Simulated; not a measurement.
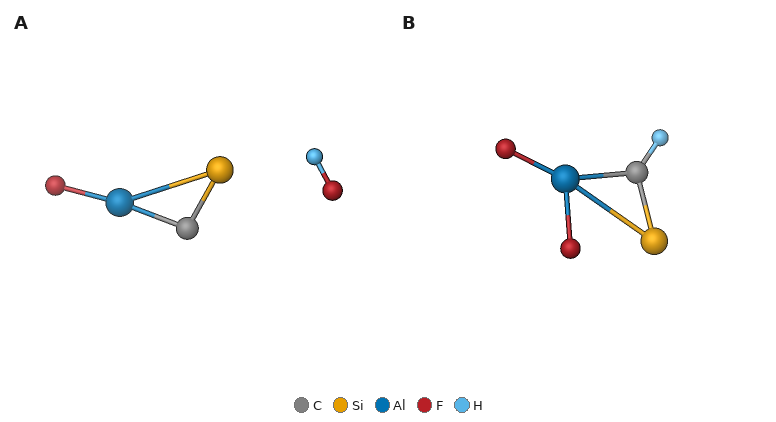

2 stationary structures of one formula. Geometries: PBE-D4/def2-SVP. Electronic energies: PBE-D4/def2-SVP, without zero-point energy. No frequency run is at hand to confirm each as a minimum.

**Which is lowest in energy, and by how much?**

B is lowest (Cs); A lies 3.793 eV above it (Cs).

Run times: of two timed runs behind this (inputs of 6 atoms), the shorter needed 51 s of wall time and the longer 58 s, on 2 threads of Arm Neoverse V2. The hosts were shared, and the program was a development build.
